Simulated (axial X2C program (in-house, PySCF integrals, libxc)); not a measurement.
## Relativistic diatomic calculation, with input and output: SeMg⁻

System: SeMg⁻, single determinant with M_S = 1/2 and |Λ| = 0.
Method: HF, spin-free X2C-1e, Se dyall-acv3z, Mg dyall-av3z (cores contracted) (axial X2C program (in-house, PySCF integrals, libxc)).

**Input file**
```
{"zs": [34, 12], "q": -1, "bas": ["dyall-acv3z", "dyall-av3z"], "levels": ["PBE0", "HF", "M06"], "cc": true, "r0": 2.39, "thr": -2.0, "nmax": 90, "npts": 10, "nst": 2, "ntry": 6}
```

The line is the task of a batch: nuclear charges, charge, bases, the levels to run, a first guess of the distance and further settings. This report covers HF without spin-orbit coupling. The log is that of the reference distance 2.343 Å.

Launched within a batch (the task file carries these settings):
```bash
python <driver script> task.json out
```

**The program's output**
```
spin-free X2C-1e  HF
basis functions 213  fitting functions 1003  grid points 5080
iter        total energy     max residual
   1      -2628.131599989     2.25e-01
   2      -2628.152851566     7.41e-03
   3      -2628.153941914     1.04e-02
   4      -2628.154252164     4.20e-03
   5      -2628.154342924     6.69e-04
   6      -2628.154380847     1.16e-03
   7      -2628.154392708     6.25e-04
   8      -2628.154398665     1.68e-04
   9      -2628.154399982     1.58e-04
  10      -2628.154400560     7.48e-05
  11      -2628.154400821     4.87e-05
  12      -2628.154400915     3.16e-05
  13      -2628.154400932     1.11e-05
  14      -2628.154400933     2.66e-06
converged
one-electron -3855.62393121  Coulomb 1238.51252674  exact exchange -103.19165291  xc functional 0.00000000  nuclear repulsion 92.14865645
correlated 9  virtual 321  natural virtual 90  E(MP2) -0.190084139  MP2 remainder -0.005672291
iter   CCSD correlation   residual
   1     -0.192793690   1.07e-01
   2     -0.197300195   4.66e-02
   3     -0.198890465   2.19e-02
   4     -0.198884520   8.90e-03
   5     -0.198953796   3.29e-03
   6     -0.198964410   1.40e-03
   7     -0.198965060   6.37e-04
   8     -0.198969146   2.97e-04
   9     -0.198966151   1.23e-04
  10     -0.198967055   4.93e-05
  11     -0.198966918   1.72e-05
  12     -0.198967039   7.63e-06
  13     -0.198967050   3.01e-06
(T) -0.01203418524440431  T1 0.0295  D1 0.0501  max T2 0.043
```

**The points of the curve**

| R (Å) | E (hartree) | dipole (D; origin at the first atom, positive when the second is positive) | highest filled (eV) | lowest empty (eV) |
| --- | --- | --- | --- | --- |
| 2.202 | −2628.150544 | −2.12 | −2.39 | 2.29 |
| 2.273 | −2628.153726 | −1.93 | −2.48 | 2.28 |
| 2.343 | −2628.154401 | −1.77 | −2.56 | 2.27 |
| 2.425 | −2628.152839 | −1.64 | −2.64 | 2.26 |
| 2.507 | −2628.149542 | −1.64 | −2.64 | 2.25 |

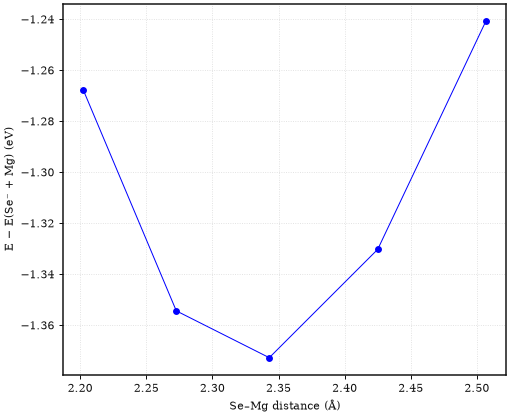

Figure 1. Energy at 5 bond lengths, for one set of occupations held fixed; the line joins the points. A polynomial of degree 3 through 5 points gives rₑ = 2.330 Å, ωₑ = 399.7 cm⁻¹ and Bₑ = 0.1684 cm⁻¹. The minimum lies 1.37 eV below Se⁻ + Mg, each computed as one determinant at the same level.

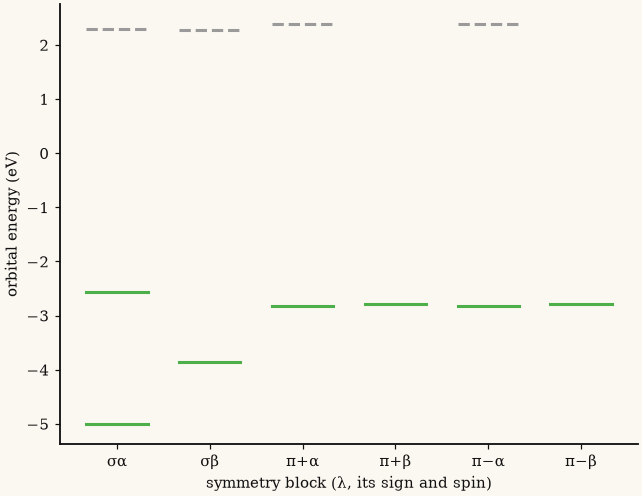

Figure 2. Orbital energies near the frontier at 2.34 Å, filled (solid) and empty (dashed); a label such as π−α means λ = −1 and α spin. The highest filled orbital (σα; 42 % Mg p, 30 % Mg s) lies at −2.56 eV, the lowest empty one (σβ; 88 % Mg p, 11 % Mg s) at 2.27 eV.

**Results in brief**

- outcome: converged
- bond length rₑ: 2.330 Å
- ωₑ: 399.7 cm⁻¹
- energy at the minimum: −2628.15443 hartree
- depth below the fragments: 1.37 eV
- largest ⟨S²⟩ along the curve: 0.78
- hardware: 1 thread of Arm Neoverse V2, 24 GiB of memory available, shared host
- wall time: 6 s
- peak memory: 0.62 GiB

**Remarks**

Hartree–Fock lacks correlation, so it usually binds too weakly. To bear in mind: 5 of the 10 points asked for were kept.
